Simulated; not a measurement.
System: LuBi, space group I-4m2 (No. 119), 2 atoms in the cell, zincblende type, epitaxial (xy) strain +2.4%.

```
Lu Bi
1.0
     0.00000    3.54511    3.30770
     3.54511    0.00000    3.30770
     3.54511    3.54511    0.00000
Lu Bi
1 1
Direct
  0.00000 0.00000 0.00000
  0.25000 0.25000 0.25000
```

Level of theory: DFT, PBE, plane waves, PAW, no spin polarisation, 6×6×6 k mesh, 420 eV cutoff.

Predict the main features of the density of states.

There is a gap; over the k points computed it is 1.34 eV (direct among those points). The upper group of valence states starts about 2.5 eV under the valence-band top (which lies at −0.7 eV on this axis), with a gap beneath it; it holds about 6 electrons a cell. Within the window shown, the tallest peak of the filled states lies 5.0 eV under the valence-band top, at about 44 states per eV and cell.

Spin-orbit coupling is left out, which matters for Bi and Lu.

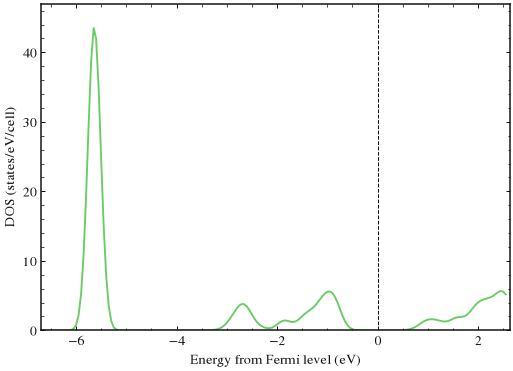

Density of states. Energies are counted from the Fermi level. The curve is built from the levels of the k mesh with Gaussians 0.3 eV wide, which also blur the band edges.

The PBE single point behind this (2 atoms in its input) took 2.2 s on 4 threads (processor not recorded). The program was a development build.
